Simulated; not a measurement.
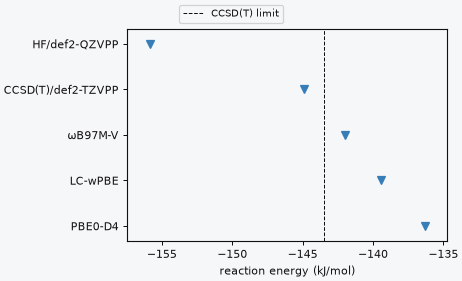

Electronic reaction energy of CH₇AlOSi ([CH3][Al]([OH])[SiH3]) + CH₄O (CO) → CH₇AlO₂Si (C[O][Al]([OH])[SiH3]) + CH₄ (C) (SMILES in brackets) at several levels (functionals in def2-TZVPP unless a basis is named), isolated molecules at PBE0-D4 triple-zeta geometries, minima by their frequencies, no zero-point or thermal terms. The line is frozen-core CCSD(T) at the basis limit (MP2 extrapolated from triple and quadruple zeta, plus CCSD(T) less MP2 in a smaller set). No dispersion term is added to LC-wPBE. The distance of CCSD(T)/def2-TZVPP to the limit includes basis error.

What do zero-point energy and temperature add?

Zero-point change 0.5 kJ/mol; at 298.15 K and 1 bar the CCSD(T) limit plus thermal terms gives an enthalpy of reaction of −141.7 and a free energy of −133.0 kJ/mol (harmonic PBE0-D4 modes, ideal gas).

What range do the values span, the line included?

From −155.9 kJ/mol (HF/def2-QZVPP) to −136.3 kJ/mol (PBE0-D4).

Note: one conformer of each flexible molecule.
